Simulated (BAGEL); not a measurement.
# HF/6-31G(d) (density fitting with cc-pvqz-jkfit, spherical functions) run of GeCl4 (germanium tetrachloride)

What is the energy change on altering one bond length of GeCl4 (germanium tetrachloride) at HF/6-31G* (density fitting with cc-pvqz-jkfit, spherical functions)? 

Program for the calculation: BAGEL 1.2.2.

6 further runs of the same task are left out: 3 that didn't finish, 3 set aside as unsound or not needed. Runs told in other sessions of the task aren't counted.

## Step 1: The molecule

GeCl4: 5 atoms, total charge 0, spin state singlet. SMILES: `[Cl][Ge]([Cl])([Cl])[Cl]`. The coordinates come from a PBE0-D4/def2-TZVP relaxation.

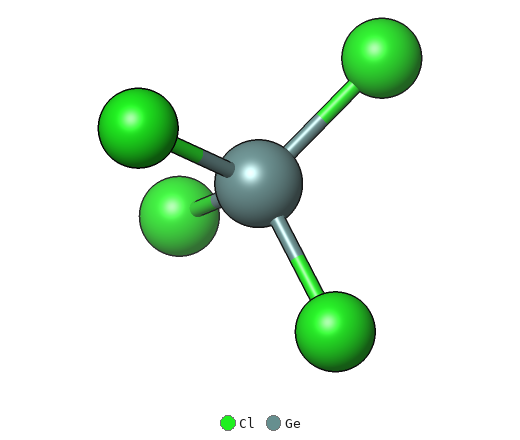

Viewed from a chosen angle; chlorine green, germanium teal.

## Step 2: A single-point energy at HF/6-31G(d) (density fitting with cc-pvqz-jkfit, spherical functions)

The input, calc.json:

```json
{ "bagel" : [

{
  "title" : "molecule",
  "basis" : "6-31gs.json",
  "df_basis" : "cc-pvqz-jkfit",
  "angstrom" : true,
  "geometry" : [
    { "atom" : "Cl", "xyz" : [      -0.989190,      -0.081580,       1.868640 ] },
    { "atom" : "Ge", "xyz" : [       0.000090,      -0.000040,       0.000100 ] },
    { "atom" : "Cl", "xyz" : [       1.631480,      -1.347370,       0.005960 ] },
    { "atom" : "Cl", "xyz" : [      -1.351400,      -0.535660,      -1.537220 ] },
    { "atom" : "Cl", "xyz" : [       0.709020,       1.964660,      -0.337480 ] }
  ]
},

{
  "title" : "hf"
},

{
  "title" : "print",
  "file" : "orbitals.molden",
  "orbitals" : true
}

]}
```

The basis set 6-31G* is read from a file made from the Basis Set Exchange's data (not shown).

Command:

```bash
$ BAGEL_NUM_THREADS=1 BAGEL calc.json > calc.out
```

The program printed:

```text
* using 1 threads per process

  ===============================================================
  ===============================================================

  *** Geometry ***

  { "atom" : "Cl", "xyz" : [     -1.869298,     -0.154164,      3.531218 ] },
  { "atom" : "Ge", "xyz" : [      0.000170,     -0.000076,      0.000189 ] },
  { "atom" : "Cl", "xyz" : [      3.083050,     -2.546160,      0.011263 ] },
  { "atom" : "Cl", "xyz" : [     -2.553776,     -1.012251,     -2.904925 ] },
  { "atom" : "Cl", "xyz" : [      1.339854,      3.712669,     -0.637745 ] },

  Number of auxiliary basis functions:      810

  Since a DF basis is specified, we compute 2- and 3-index integrals:
    o Being stored without compression. Storage requirement is 0.070 GB

  Number of basis functions:      104
  Number of electrons      :      100

    * METHOD: MOLECULE                             0.88

  *** RHF ***

  === Nuclear Repulsion ===
   809.8010382170

      * DIIS with orbital gradients will be used.

  === RHF iteration (6-31gs.json) ===
      0      -3913.07921370          0.00767411           0.50
      1      -3913.14575707          0.00532349           0.47
      2      -3913.17241104          0.00065988           0.51
      3      -3913.17322946          0.00026860           0.51
      4      -3913.17335061          0.00004235           0.50
      5      -3913.17335426          0.00001268           0.49
      6      -3913.17335468          0.00000356           0.49
      7      -3913.17335471          0.00000049           0.49
      8      -3913.17335471          0.00000025           0.49
      9      -3913.17335471          0.00000004           0.50
     10      -3913.17335471          0.00000001           0.51
     11      -3913.17335471          0.00000000           0.50
    * SCF iteration converged.

    * Permanent dipole moment:
           (   -0.000311,     0.000080,    -0.000314) a.u.

    * METHOD: HF                                   6.58

    * METHOD: PRINT                                0.03

  ===============================================================
```

Run time: 7.8 s. Hardware: 1 thread of Arm Neoverse V1, shared host; peak memory 0.29 GiB.

## Step 3: The distorted shape

The input, input.json:

```json
{ "bagel" : [

{
  "title" : "molecule",
  "basis" : "6-31gs.json",
  "df_basis" : "cc-pvqz-jkfit",
  "angstrom" : true,
  "geometry" : [
    { "atom" : "Cl", "xyz" : [   -1.804919,    0.592113,    1.865710 ] },
    { "atom" : "Ge", "xyz" : [   -0.815639,    0.673653,   -0.002830 ] },
    { "atom" : "Cl", "xyz" : [    1.631480,   -1.347370,    0.005960 ] },
    { "atom" : "Cl", "xyz" : [   -2.167129,    0.138033,   -1.540150 ] },
    { "atom" : "Cl", "xyz" : [   -0.106709,    2.638353,   -0.340410 ] }
  ]
},
{
  "title" : "hf"
},
{
  "title" : "print",
  "file" : "orbitals.molden",
  "orbitals" : true
}

]}
```

The basis set 6-31G* is read from a file made from the Basis Set Exchange's data (not shown).

Command:

```bash
$ BAGEL_NUM_THREADS=1 BAGEL input.json > input.out
```

The program printed:

```text
* using 1 threads per process

  ===============================================================
  ===============================================================

  *** Geometry ***

  { "atom" : "Cl", "xyz" : [     -3.410803,      1.118931,      3.525681 ] },
  { "atom" : "Ge", "xyz" : [     -1.541334,      1.273020,     -0.005348 ] },
  { "atom" : "Cl", "xyz" : [      3.083050,     -2.546160,      0.011263 ] },
  { "atom" : "Cl", "xyz" : [     -4.095280,      0.260845,     -2.910462 ] },
  { "atom" : "Cl", "xyz" : [     -0.201651,      4.985765,     -0.643282 ] },

  Number of auxiliary basis functions:      810

  Since a DF basis is specified, we compute 2- and 3-index integrals:
    o Being stored without compression. Storage requirement is 0.070 GB

  Number of basis functions:      104
  Number of electrons      :      100

    * METHOD: MOLECULE                             0.90

  *** RHF ***

  === Nuclear Repulsion ===
   736.8437139308

      * DIIS with orbital gradients will be used.

  === RHF iteration (6-31gs.json) ===
      0      -3912.89052870          0.00917906           0.53
      1      -3912.97247571          0.00793798           0.54
      2      -3913.05513724          0.00075467           0.53
      3      -3913.05662472          0.00030511           0.53
      4      -3913.05689753          0.00007218           0.54
      5      -3913.05691907          0.00002331           0.54
      6      -3913.05692232          0.00000948           0.53
      7      -3913.05692281          0.00000320           0.52
      8      -3913.05692285          0.00000168           0.55
      9      -3913.05692286          0.00000051           0.53
     10      -3913.05692287          0.00000014           0.55
     11      -3913.05692287          0.00000004           0.56
     12      -3913.05692287          0.00000002           0.55
     13      -3913.05692287          0.00000001           0.54
    * SCF iteration converged.

    * Permanent dipole moment:
           (    1.596742,    -1.318866,     0.005529) a.u.

    * METHOD: HF                                   8.22

    * METHOD: PRINT                                0.03

  ===============================================================
```

Wall time 9.3 s (1 thread of Arm Neoverse V1, shared host); peak memory 0.29 GiB.

## Step 4: Outcome

At HF/6-31G* (density fitting with cc-pvqz-jkfit, spherical functions):

```
                                                           quantity           value
                                          first shape: total energy  -3913.17335 Eh
                                         first shape: dipole moment          0.00 D
                                           first shape: HOMO energy       -13.13 eV
                                           first shape: LUMO energy         1.65 eV
                                         first shape: HOMO–LUMO gap        14.78 eV
                                      distorted shape: total energy  -3913.05692 Eh
                                     distorted shape: dipole moment          5.26 D
                                       distorted shape: HOMO energy       -10.96 eV
                                       distorted shape: LUMO energy        -2.43 eV
                                     distorted shape: HOMO–LUMO gap         8.53 eV
energy change with the Ge2–Cl3 bond stretched from 2.116 to 3.174 Å        3.168 eV
```

What this shows: With the Ge2–Cl3 bond stretched from 2.116 to 3.174 Å the energy rises by 3.17 eV (306 kJ/mol). The first shape isn't relaxed at this level, so the change isn't measured from a minimum. A restricted reference can't describe the breaking bond well at this length.
